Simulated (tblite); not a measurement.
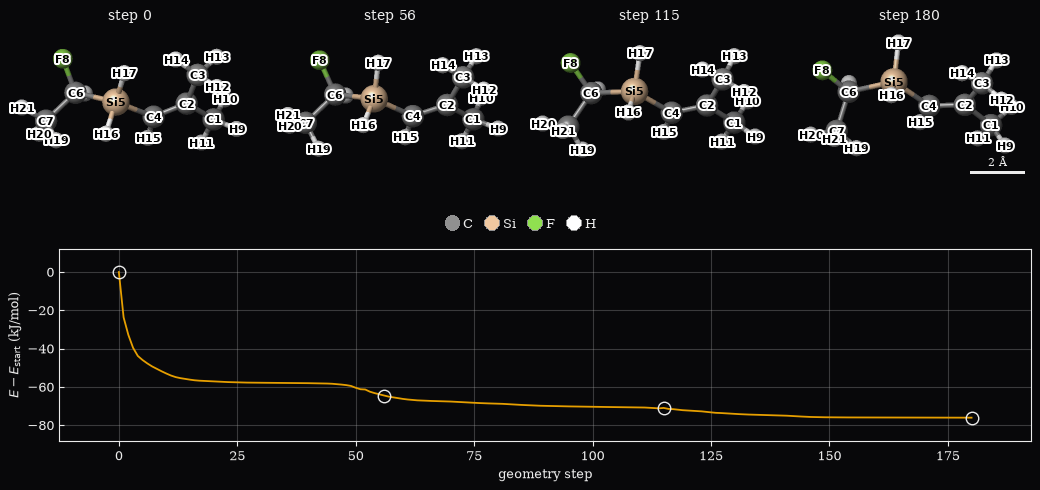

Frames of a relaxation of C₆H₁₃FSi, marked on the history of the run. Style: ball-and-stick. Shown from a free direction.

Method: GFN2-xTB geometry optimisation, gas phase in tblite. 

### Describe the path.

An H atom moves most after the best rigid fit: 1.75 Å. By element the largest moves are H 1.75 Å, F 0.92 Å, Si 0.77 Å, C 0.56 Å. Near-neighbour distances that change, for instance: C–Si 1.865 → 1.923 Å, C–H 1.146 → 1.090 Å, C–Si 1.824 → 1.876 Å, C–H 1.118 → 1.089 Å. Among the angles between lasting bonds that change: C–Si–H 105.9° → 112.9°, C–Si–H 113.6° → 107.0°, C–C–C 115.8° → 122.4°. Among other motions, groups turn about C–C by about 55°, C–Si by about 50°, C–Si by about 50°. Over 180 geometry steps the energy falls by 76.0 kJ/mol. Cost: 1.2 s on 1 thread of Arm Neoverse V2, on a shared host. From step 0 to 56: an H atom moves most (0.68 Å), energy −64.5 kJ/mol. From step 56 to 115: an H atom moves most (0.84 Å), energy −6.46 kJ/mol. From step 115 to 180: an H atom moves most (0.65 Å), energy −5.10 kJ/mol.

```
step  E − E(0), kJ/mol
   0              0.00
   1            -23.64
   2            -32.79
   3            -39.55
   4            -43.79
   5            -45.92
   6            -47.68
   7            -49.24
   8            -50.51
   9            -51.78
  10            -52.95
  19            -56.96
  28            -57.75
  37            -57.94
  46            -58.51
  55            -63.85
  64            -67.09
  73            -68.02
  82            -68.95
  91            -69.91
  99            -70.36
 108            -70.57
 117            -71.57
 126            -73.49
 135            -74.52
 144            -75.42
 153            -75.89
 162            -75.94
 171            -75.99
 180            -76.02
```
